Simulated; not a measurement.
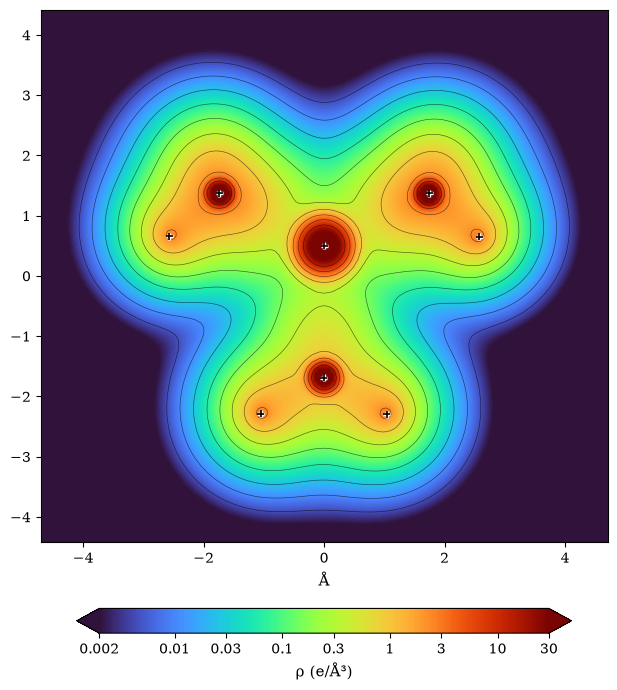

The electron density on a plane through atoms (crosses mark nuclei in the plane).

Computed with RKS PBE0-D4/def2-TZVP.

Candidates:
A. O$_{3}$RuS
B. H$_{4}$O$_{4}$Zr
C. C$_{2}$H$_{10}$AlB

Question: Which candidate gave the map?

Answer: Candidate C: C$_{2}$H$_{10}$AlB on the plane of atoms C2, Al1 and C6, which holds Al, C, H and B. C–Al (1.95 Å): the density is about 0.72 e/Å³ at the midpoint. Al–B (2.19 Å): the density is about 0.42 e/Å³ at the midpoint.

Time and hardware: 3 timed runs behind this (PBE0-D4/def2-TZVP single point; inputs of 5 to 14 atoms) needed 1.7 to 2.6 s of wall time each, on 4 threads of Arm Neoverse V2. The hosts were shared, and the program was a development build.
